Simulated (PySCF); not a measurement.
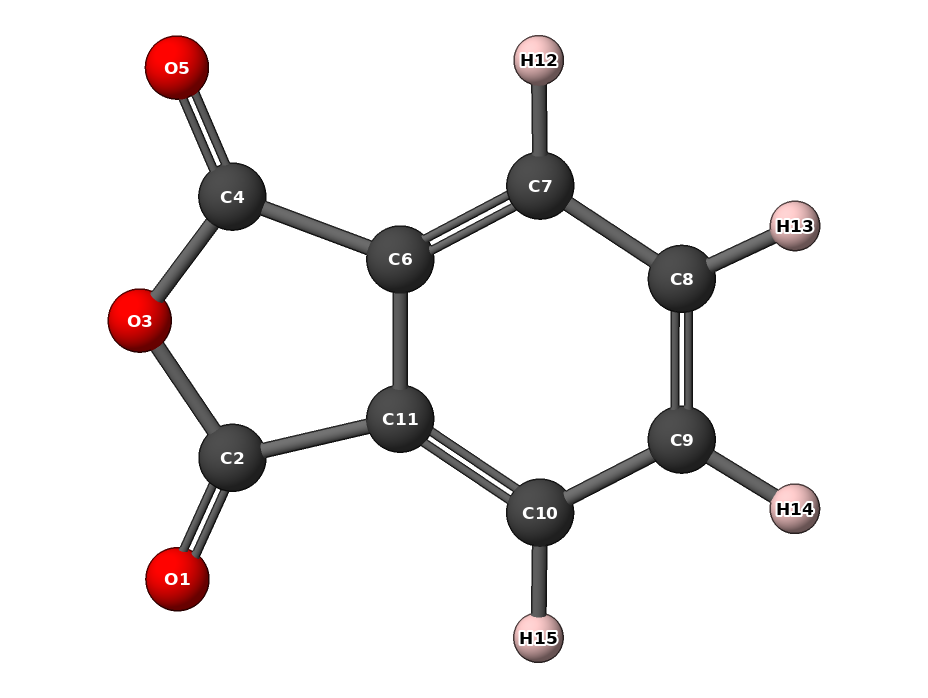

The questions are on isotropic NMR shieldings of the O atoms. The geometry was computed by an optimisation with PBE0-D3(BJ)/def2-SVP. No frequency run is at hand to confirm it as a minimum. Method: GIAO PBE0/pcSseg-2 NMR shielding, non-relativistic, gas phase (PySCF 2.14.0).

Give the isotropic NMR shieldings of the O atoms atom by atom.

```
atom  σ (ppm)
  O1   −127.2
  O3      8.9
  O5   −127.4
```

The PBE0/pcSseg-2 NMR shielding run behind this (15 atoms in its input) took 60 s of wall time on 2 threads of Intel Xeon 6975P-C, with a peak memory of 2.7 GiB. The host was shared, so the time is rough.
